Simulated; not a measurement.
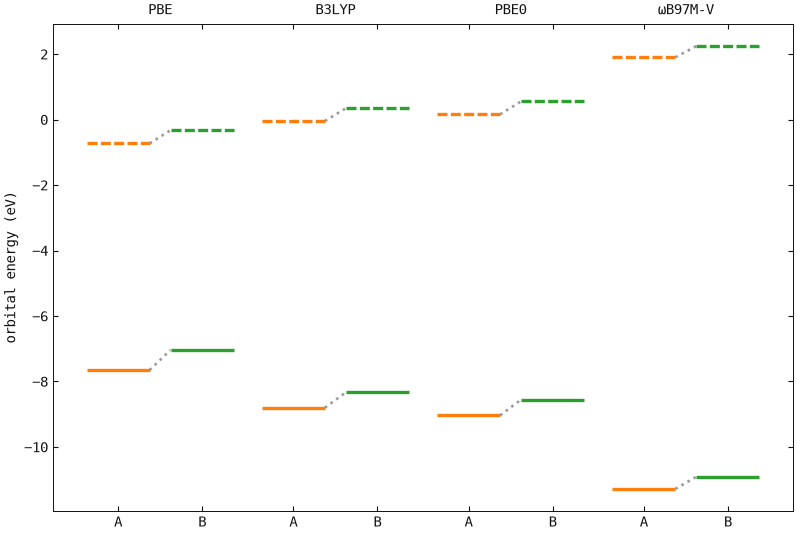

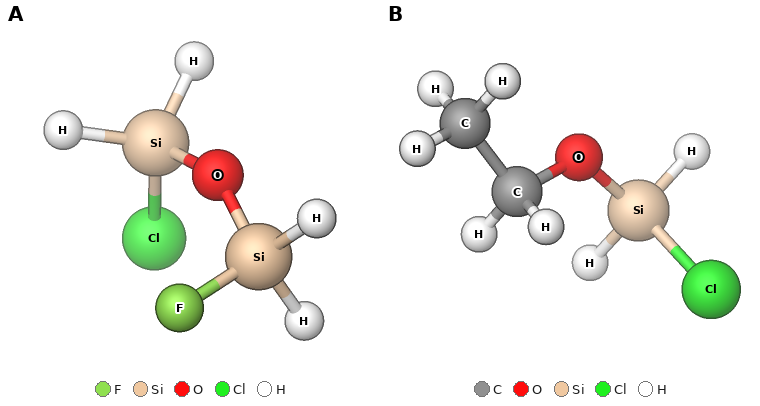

One change: A, Si₂H₄OClF (SMILES F[SiH2]O[SiH2]Cl), becomes B, C₂H₇ClOSi (SMILES CCO[SiH2]Cl). SiH₂F (bound through Si) on O is replaced by C₂H₅. HOMO (solid) and LUMO (dashed) computed in def2-TZVPP at PBE0-D4/def2-TZVP geometries, both minima by their frequencies, gas phase. Empty levels above zero depend strongly on the basis.

What does the change do to HOMO and LUMO?

PBE: the HOMO rises by 0.62 eV, the LUMO rises by 0.40 eV, and the separation goes from 6.93 to 6.71 eV. B3LYP: the HOMO rises by 0.47 eV, the LUMO rises by 0.39 eV, and the separation goes from 8.76 to 8.68 eV. PBE0: the HOMO rises by 0.48 eV, the LUMO rises by 0.40 eV, and the separation goes from 9.20 to 9.11 eV. ωB97M-V: the HOMO rises by 0.37 eV, the LUMO rises by 0.34 eV, and the separation goes from 13.18 to 13.16 eV.

Do the functionals agree on the effect?

They agree on the direction for both levels; the HOMO shift lies between 0.37 and 0.62 eV and the LUMO shift between 0.34 and 0.40 eV, while the separations themselves differ by up to 6.4 eV between functionals.

Note: one conformer of each flexible molecule.
